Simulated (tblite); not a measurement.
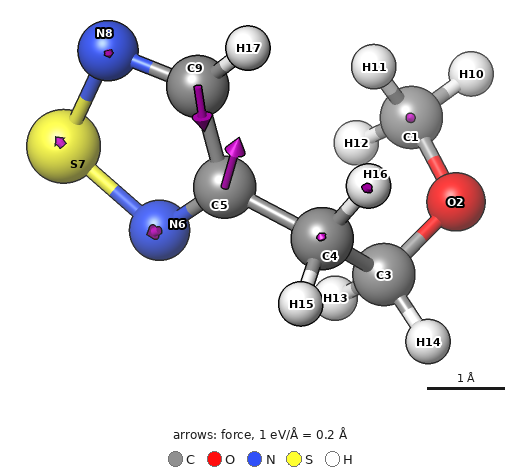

Starting geometry of C$_{5}$H$_{8}$N$_{2}$OS (charge −1, multiplicity 2) with the computed forces as purple arrows. A ball-and-stick model, seen at a tilt.

The calculation used GFN2-xTB geometry optimisation, gas phase in tblite. 

Is this structure relaxed? If not, where do the atoms go?

It isn't relaxed: the largest force vector, on C5, is 4.18 eV/Å. The final displacements have little in common with the starting forces (cosine between the two patterns 0.20). The energy falls by 0.345 eV in 62 geometry steps. H11 moves most after the best rigid fit: 0.26 Å. By element the largest moves are H 0.26 Å, S 0.20 Å, N 0.14 Å, C 0.13 Å, O 0.06 Å. Among the contacts that change: C5–C9 1.471 → 1.376 Å, C5–N6 1.307 → 1.358 Å, S7–N8 1.736 → 1.691 Å, C4–H16 1.116 → 1.095 Å. Among the angles between lasting bonds that change: N8–C9–H17 126.1° → 118.2°, C4–C5–C9 121.0° → 126.0°, C5–C9–H17 120.5° → 125.6°. Cost: 0.47 s on 1 thread of Arm Neoverse V1 (shared host).
